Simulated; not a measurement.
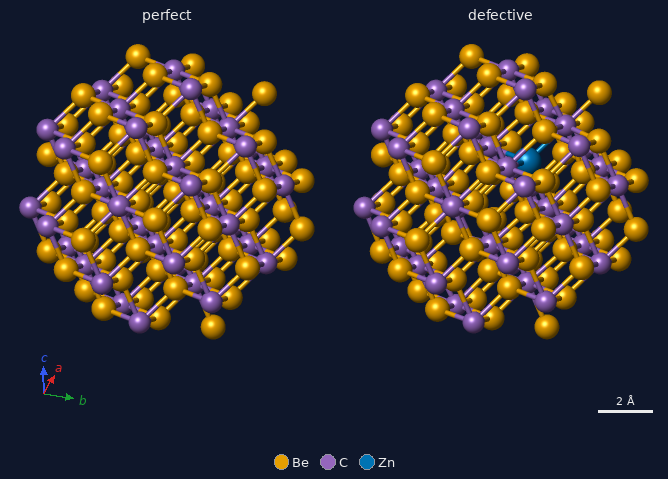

Left: perfect Be2C. Right: the same region with a pair of point defects, after relaxing the atoms in a supercell of 96 sites. Style: ball-and-stick. Shown: the atoms within 5.6 Å of one point, from a free direction.

All numbers below come from DFT, PBEsol, PAW, plane waves. Set-up: plane-wave cutoff 420 eV; k-point mesh 1 × 1 × 1; mesh shifted by (0.25, 0.25, 0.25); no spin polarisation. Fermi-Dirac smearing of 0.01 eV. The axes drawn are those of the host's conventional cell.

What kind of defect was made?

Answer. A beryllium atom is replaced by zinc and a carbon atom is taken out (a vacancy), the two sites 3.6 Å apart.

The charge state of the cell is 0.

How does the lattice respond?

Answer. In the host the Be atom has 4 C at 1.87 Å, 6 Be at 2.16 Å; the Zn atom ends with 4 C at 1.97 to 1.99 Å, 6 Be at 2.18 to 2.22 Å. Around the empty C site the host had 8 Be at 1.87 Å; after relaxation the nearest atoms are 8 Be at 1.85 to 2.01 Å. Of the host's atoms, a beryllium atom moves furthest from its site, by 0.14 Å.

The PBEsol relaxation behind this (95 atoms in its input) took 37 s (wall time) on 7 threads of Arm Neoverse V2. Command: `dft run in.yaml --threads 7 --pin off --max-ram 13300MiB --runs-dir r --events-out ev --progress --plain`. The machine was shared, and the program was a development build.
